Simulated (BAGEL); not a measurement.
# C5H10O (3-methyl-2-butanone): B3LYP/6-31G(d) (density fitting with cc-pvqz-jkfit, spherical functions)

What is the energy change on altering one bond length of C5H10O (3-methyl-2-butanone) at B3LYP/6-31G* (density fitting with cc-pvqz-jkfit, spherical functions)? 

Program for the calculation: BAGEL 1.2.2.

## (1) The molecule

The species is C5H10O (16 atoms), meant as a singlet with charge 0. SMILES: `CC(=O)C(C)C`. Geometry: relaxed at PBE0-D4/def2-TZVP. This is one conformer, not always the lowest.

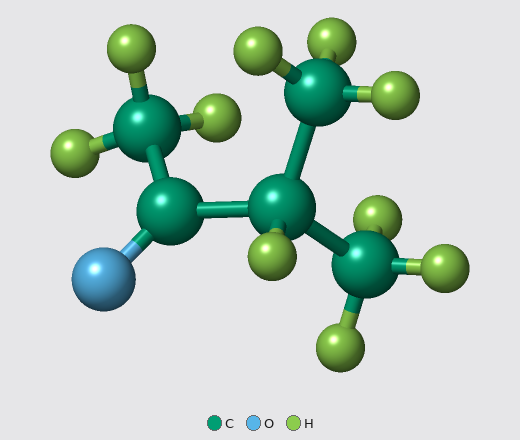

The structure, seen from a chosen angle (carbon teal, oxygen blue, hydrogen green).

## (2) A single-point energy at B3LYP/6-31G(d) (density fitting with cc-pvqz-jkfit, spherical functions)

The input, dft.json:

```json
{ "bagel": [

{
  "title": "molecule",
  "basis": "6-31gs.json",
  "df_basis": "cc-pvqz-jkfit",
  "angstrom": "true",
  "geometry": [
    { "atom": "C", "xyz": [      -0.640620,      -1.190450,       1.323980 ] },
    { "atom": "C", "xyz": [       0.627870,      -0.466520,       0.954210 ] },
    { "atom": "O", "xyz": [       1.658330,      -0.667760,       1.549280 ] },
    { "atom": "C", "xyz": [       0.578200,       0.512790,      -0.205710 ] },
    { "atom": "C", "xyz": [       0.660230,      -0.264640,      -1.518780 ] },
    { "atom": "C", "xyz": [      -0.643320,       1.420990,      -0.173280 ] },
    { "atom": "H", "xyz": [      -1.307600,      -0.503460,       1.853310 ] },
    { "atom": "H", "xyz": [      -1.180290,      -1.539990,       0.440930 ] },
    { "atom": "H", "xyz": [      -0.405240,      -2.027840,       1.978070 ] },
    { "atom": "H", "xyz": [       1.485130,       1.115840,      -0.105940 ] },
    { "atom": "H", "xyz": [       1.549310,      -0.897410,      -1.549440 ] },
    { "atom": "H", "xyz": [      -0.218190,      -0.899850,      -1.662840 ] },
    { "atom": "H", "xyz": [       0.706950,       0.428270,      -2.362200 ] },
    { "atom": "H", "xyz": [      -1.569320,       0.856310,      -0.309180 ] },
    { "atom": "H", "xyz": [      -0.586190,       2.154050,      -0.981280 ] },
    { "atom": "H", "xyz": [      -0.715250,       1.969690,       0.768850 ] }
  ]
},

{ "title": "ks", "xc_func": "b3lyp" },

{ "title": "print", "file": "orbitals.molden", "orbitals": "true" }

]}
```

The basis set 6-31G* is read from a file made from the Basis Set Exchange's data (not shown).

Launch:

```sh
$ BAGEL_NUM_THREADS=1 BAGEL dft.json > dft.out
```

The program printed:

```text
* using 1 threads per process

  ===============================================================
  ===============================================================

  *** Geometry ***

  { "atom" : "C", "xyz" : [     -1.210596,     -2.249624,      2.501960 ] },
  { "atom" : "C", "xyz" : [      1.186502,     -0.881595,      1.803196 ] },
  { "atom" : "O", "xyz" : [      3.133790,     -1.261884,      2.927715 ] },
  { "atom" : "C", "xyz" : [      1.092640,      0.969033,     -0.388736 ] },
  { "atom" : "C", "xyz" : [      1.247654,     -0.500097,     -2.870078 ] },
  { "atom" : "C", "xyz" : [     -1.215699,      2.685282,     -0.327452 ] },
  { "atom" : "H", "xyz" : [     -2.471006,     -0.951402,      3.502248 ] },
  { "atom" : "H", "xyz" : [     -2.230425,     -2.910159,      0.833237 ] },
  { "atom" : "H", "xyz" : [     -0.765793,     -3.832062,      3.738011 ] },
  { "atom" : "H", "xyz" : [      2.806489,      2.108632,     -0.200198 ] },
  { "atom" : "H", "xyz" : [      2.927772,     -1.695859,     -2.928017 ] },
  { "atom" : "H", "xyz" : [     -0.412319,     -1.700470,     -3.142312 ] },
  { "atom" : "H", "xyz" : [      1.335942,      0.809313,     -4.463911 ] },
  { "atom" : "H", "xyz" : [     -2.965585,      1.618191,     -0.584266 ] },
  { "atom" : "H", "xyz" : [     -1.107739,      4.070565,     -1.854350 ] },
  { "atom" : "H", "xyz" : [     -1.351627,      3.722175,      1.452916 ] },

  Number of auxiliary basis functions:     1146

  Since a DF basis is specified, we compute 2- and 3-index integrals:
    o Being stored without compression. Storage requirement is 0.099 GB

  Number of basis functions:      104
  Number of electrons      :       48

    * METHOD: MOLECULE                             3.66

  *** Kohn-Sham DFT ***

    * Removing 34564 points whose weight is below 1.00e-10
    * Grid points: 203932

  === Nuclear Repulsion ===
   245.8480268234

       - DIIS with orbital gradients will be used.

  === KS iteration (b3lyp / 6-31gs.json) ===
      0       -201.57150123          0.18763815           1.76
      1       -196.23519869          0.13625720           1.77
      2       -155.47215470          0.20187939           1.78
      3       -235.20987518          0.13602962           1.76
      4       -268.18288315          0.05476771           2.17
      5       -269.77524913          0.04806613           2.36
      6       -271.36369404          0.02228130           1.61
      7       -271.69877046          0.01058596           1.64
      8       -271.73908173          0.00746217           1.62
      9       -271.77330310          0.00180192           1.62
     10       -271.77557102          0.00016310           1.61
     11       -271.77558878          0.00005230           1.61
     12       -271.77559038          0.00002561           1.62
     13       -271.77559093          0.00000329           1.62
     14       -271.77559094          0.00000195           1.63
     15       -271.77559094          0.00000062           1.62
     16       -271.77559094          0.00000025           1.62
     17       -271.77559094          0.00000007           1.61
     18       -271.77559094          0.00000003           1.62
     19       -271.77559094          0.00000001           1.62
     20       -271.77559094          0.00000000           1.62
    * SCF iteration converged.

    * Permanent dipole moment:
           (    0.896766,    -0.222045,     0.584494) a.u.

    * METHOD: KS                                  38.60

    * METHOD: PRINT                                0.04

  ===============================================================
```

Run time: 43 s. Hardware: 1 thread of Arm Neoverse N1, shared host; peak memory 0.96 GiB.

## (3) The distorted shape, same level

The input, dft.json:

```json
{ "bagel": [

{
  "title": "molecule",
  "basis": "6-31gs.json",
  "df_basis": "cc-pvqz-jkfit",
  "angstrom": true,
  "geometry": [
    { "atom": "C", "xyz": [      -0.711228,      -0.939254,       1.127769 ] },
    { "atom": "C", "xyz": [       0.557262,      -0.215324,       0.757999 ] },
    { "atom": "O", "xyz": [       1.587722,      -0.416564,       1.353069 ] },
    { "atom": "C", "xyz": [       0.507592,       0.763986,      -0.401921 ] },
    { "atom": "C", "xyz": [       0.589622,      -0.013444,      -1.714991 ] },
    { "atom": "C", "xyz": [      -0.713928,       1.672186,      -0.369491 ] },
    { "atom": "H", "xyz": [      -1.378208,      -0.252264,       1.657099 ] },
    { "atom": "H", "xyz": [      -1.250898,      -1.288794,       0.244719 ] },
    { "atom": "H", "xyz": [      -0.405240,      -2.027840,       1.978070 ] },
    { "atom": "H", "xyz": [       1.414522,       1.367036,      -0.302151 ] },
    { "atom": "H", "xyz": [       1.478702,      -0.646214,      -1.745651 ] },
    { "atom": "H", "xyz": [      -0.288798,      -0.648654,      -1.859051 ] },
    { "atom": "H", "xyz": [       0.636342,       0.679466,      -2.558411 ] },
    { "atom": "H", "xyz": [      -1.639928,       1.107506,      -0.505391 ] },
    { "atom": "H", "xyz": [      -0.656798,       2.405246,      -1.177491 ] },
    { "atom": "H", "xyz": [      -0.785858,       2.220886,       0.572639 ] }
  ]
},

{
  "title": "ks",
  "xc_func": "b3lyp",
  "charge": 0
},

{
  "title": "print",
  "file": "orbitals.molden",
  "orbitals": true
}

]}
```

The basis set 6-31G* is read from a file made from the Basis Set Exchange's data (not shown).

Launch:

```sh
$ BAGEL_NUM_THREADS=1 BAGEL dft.json > dft.out
```

The program printed:

```text
* using 1 threads per process

  ===============================================================
  ===============================================================

  *** Geometry ***

  { "atom" : "C", "xyz" : [     -1.344026,     -1.774933,      2.131175 ] },
  { "atom" : "C", "xyz" : [      1.053073,     -0.406903,      1.432411 ] },
  { "atom" : "O", "xyz" : [      3.000360,     -0.787192,      2.556930 ] },
  { "atom" : "C", "xyz" : [      0.959210,      1.443724,     -0.759521 ] },
  { "atom" : "C", "xyz" : [      1.114224,     -0.025405,     -3.240863 ] },
  { "atom" : "C", "xyz" : [     -1.349128,      3.159974,     -0.698237 ] },
  { "atom" : "H", "xyz" : [     -2.604436,     -0.476710,      3.131463 ] },
  { "atom" : "H", "xyz" : [     -2.363855,     -2.435468,      0.462452 ] },
  { "atom" : "H", "xyz" : [     -0.765793,     -3.832062,      3.738011 ] },
  { "atom" : "H", "xyz" : [      2.673059,      2.583324,     -0.570983 ] },
  { "atom" : "H", "xyz" : [      2.794342,     -1.221167,     -3.298802 ] },
  { "atom" : "H", "xyz" : [     -0.545749,     -1.225778,     -3.513097 ] },
  { "atom" : "H", "xyz" : [      1.202512,      1.284005,     -4.834696 ] },
  { "atom" : "H", "xyz" : [     -3.099015,      2.092883,     -0.955051 ] },
  { "atom" : "H", "xyz" : [     -1.241168,      4.545256,     -2.225136 ] },
  { "atom" : "H", "xyz" : [     -1.485056,      4.196866,      1.082131 ] },

  Number of auxiliary basis functions:     1146

  Since a DF basis is specified, we compute 2- and 3-index integrals:
    o Being stored without compression. Storage requirement is 0.099 GB

  Number of basis functions:      104
  Number of electrons      :       48

    * METHOD: MOLECULE                             3.30

  *** Kohn-Sham DFT ***

    * Removing 34157 points whose weight is below 1.00e-10
    * Grid points: 204339

  === Nuclear Repulsion ===
   244.6275047693

       - DIIS with orbital gradients will be used.

  === KS iteration (b3lyp / 6-31gs.json) ===
      0       -197.92912104          0.19779544           1.61
      1       -210.90421779          0.12053645           1.60
      2       -150.24623197          0.20134101           1.60
      3       -230.36491676          0.15048451           1.61
      4       -261.49943304          0.10807677           1.61
      5       -264.45148769          0.09561755           1.61
      6       -262.22010304          0.09981409           1.62
      7       -207.41217100          0.14810850           1.62
      8       -261.03261050          0.08667254           1.61
      9       -271.29300957          0.02345224           1.61
     10       -271.59562437          0.01411348           1.60
     11       -271.70260815          0.00713985           1.61
     12       -271.73268197          0.00272517           1.63
     13       -271.73799350          0.00064334           1.62
     14       -271.73828475          0.00018926           1.62
     15       -271.73831261          0.00005643           1.63
     16       -271.73831441          0.00003121           1.62
     17       -271.73831508          0.00001259           1.62
     18       -271.73831519          0.00000483           1.61
     19       -271.73831520          0.00000218           1.62
     20       -271.73831521          0.00000054           1.99
     21       -271.73831521          0.00000017           2.12
     22       -271.73831521          0.00000007           1.91
     23       -271.73831521          0.00000005           1.78
     24       -271.73831521          0.00000000           1.82
    * SCF iteration converged.

    * Permanent dipole moment:
           (    0.889451,    -0.302553,     0.649014) a.u.

    * METHOD: KS                                  44.60

    * METHOD: PRINT                                0.05

  ===============================================================
```

Wall time 48 s (1 thread of Arm Neoverse N1, shared host); peak memory 0.96 GiB.

## (4) Outcome

At B3LYP/6-31G* (density fitting with cc-pvqz-jkfit, spherical functions):

| quantity | value |
| --- | --- |
| first shape: total energy | -271.77559 Eh |
| first shape: dipole moment | 2.78 D |
| first shape: HOMO energy | -6.42 eV |
| first shape: LUMO energy | -0.15 eV |
| first shape: HOMO–LUMO gap | 6.27 eV |
| distorted shape: total energy | -271.73832 Eh |
| distorted shape: dipole moment | 2.90 D |
| distorted shape: HOMO energy | -6.45 eV |
| distorted shape: LUMO energy | -0.23 eV |
| distorted shape: HOMO–LUMO gap | 6.23 eV |
| energy change with the C1–H9 bond stretched from 1.088 to 1.415 Å | 1.014 eV |

In words: With the C1–H9 bond stretched from 1.088 to 1.415 Å the energy rises by 1.01 eV (23 kcal/mol). The first shape isn't relaxed at this level, so the change isn't measured from a minimum.
